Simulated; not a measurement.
# STM images of W(321)

Constant-current images of W(321), simulated with PBE-D3(BJ), 22 × 10 k-points in the plane, at a sample bias of −1.2 V and +1.2 V. Heights count from the topmost atom.

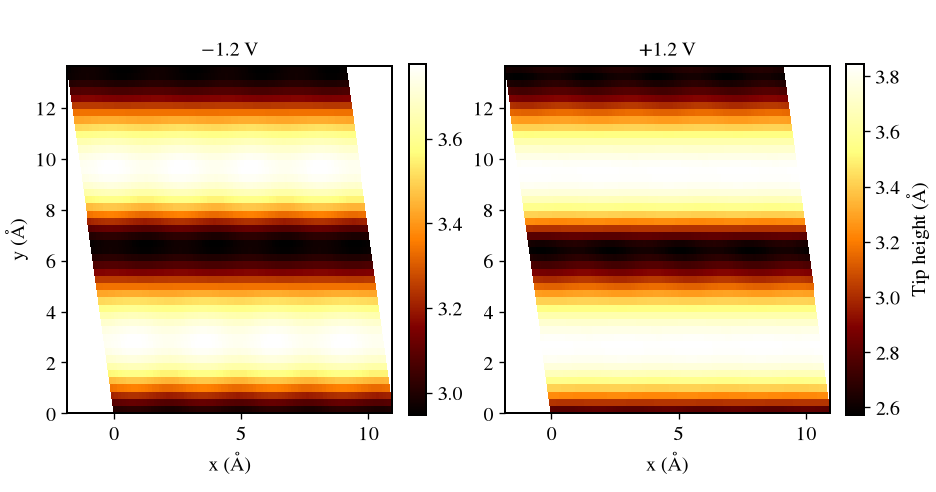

At −1.2 V, where electrons tunnel out of filled states of the sample, the tip stands highest along rows of W atoms, the edges of this face's steps, and its height varies by 0.83 Å. At +1.2 V, where electrons tunnel into empty states of the sample, the tip stands highest along rows of W atoms, the edges of this face's steps, and its height varies by 1.27 Å. Both polarities show the maximum at the same kind of site. The images rest on the density of states at the tip's centre (Tersoff–Hamann), without a real tip's shape or forces.

Run time: 5.1 min on 4 threads of AMD EPYC 7B13 (Zen 3), shared host (SCF and DOS, PBE-D3(BJ), W, 11 atoms, k-mesh 22×10×1, cutoff 420 eV).
